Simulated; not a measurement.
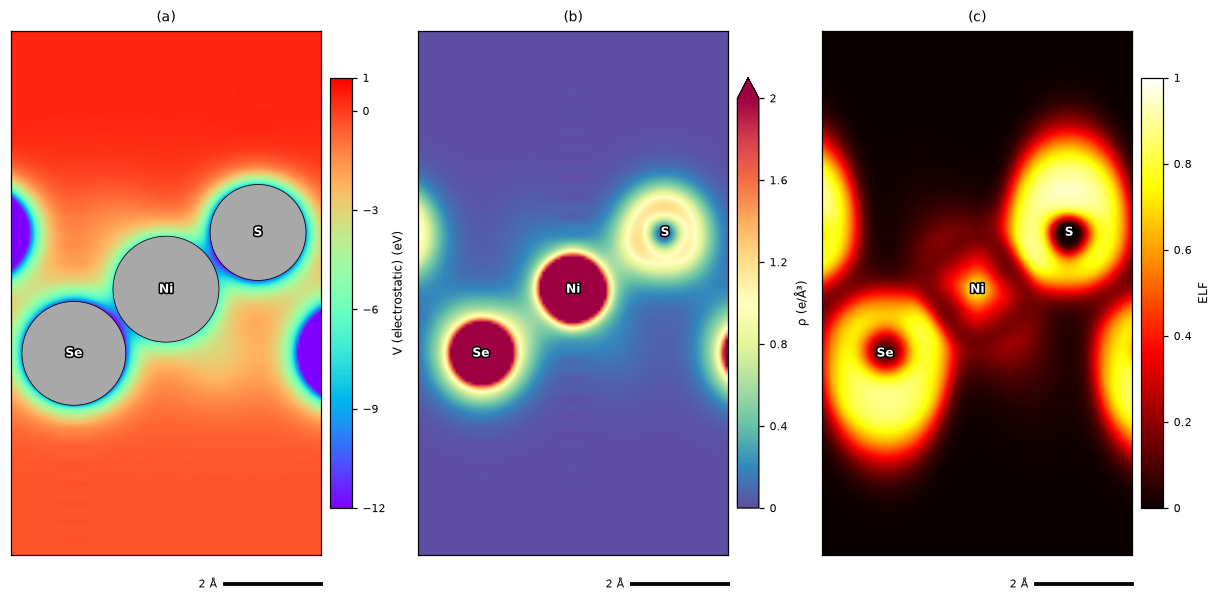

NiSeS (slab). (a) electrostatic potential energy of an electron; (b) valence charge density (pseudo); (c) ELF on the (110) plane of the calculation cell, a cut from vacuum to vacuum. Grey discs cover the atomic cores in the potential map.

Started from the 1T monolayer (Janus) prototype, which need not be the ambient phase; changed on purpose from its base cell (hydrostatic strain -2.5%); computed without spin polarisation.

All numbers below come from DFT, PBE, plane waves, PAW.

Core electrons are frozen (PAW), and the valence fields are smoothed inside the atomic spheres.

Input

```
crystal:
  lattice:
    - [3.3177533386, 0.0, 0.0]
    - [-1.6588766693, 2.8732586747, 0.0]
    - [0.0, 0.0, 29.4949288408]
  atoms:
    - { symbol: Ni, position: [0.0, 0.0, 0.3068962954] }
    - { symbol: S, position: [0.3333333333, 0.6666666667, 0.3468870873] }
    - { symbol: Se, position: [0.6666666667, 0.3333333333, 0.2616282171] }
  periodic: [true, true, false]
kpoints:
  mp_grid: { grid: [12, 12, 1] }
  band_path:
    path:
      - [0.0, 0.0, 0.0]
      - [0.5, 0.0, 0.0]
      - [0.3333333333, 0.3333333333, 0.0]
      - [0.2, 0.0, 0.0]
      - [0.252604, 0.252604, 0.0]
    npoints: 1
hamiltonian:
  xc: pbe
scf:
  occupations: { method: fermi_dirac, width: 0.02 }
  n_extra_bands: 4
output:
  forces: true
  stress: true
  eigenvalues: true
  write_density: true
  write_potential: true
  elf: true
  volumetric_format: npy
```

Launched as:

```sh
dft run input.yaml --threads 4 --pin off --max-ram 5529MiB --backend cpu --events-out ev --progress --plain --runs-dir out
```

### What does the map show?

- The plane passes through Ni, S and Se nuclei.
- Ni–S (2.25 Å): ρ is about 0.62 e/Å³ halfway; the ELF peaks at about 0.90 in the valence shell of S, 0.8 Å from its nucleus, and is about 0.60 at the midpoint.
- Ni–Se (2.33 Å): the density is about 0.58 e/Å³ at the midpoint; the ELF is about 0.60 at the midpoint.
- The density dies away to nearly zero in the vacuum.
- The features right at Ni lie inside the PAW spheres, where the map follows smoothed inner orbitals and isn't to be read closely.

Time and hardware: a run of the PBE single point behind this (3 atoms in its input) took 5.7 s (wall time) on 4 threads of Arm Neoverse V1, with a peak memory of 0.6 GiB. The host was shared with other jobs. The program was a development build.
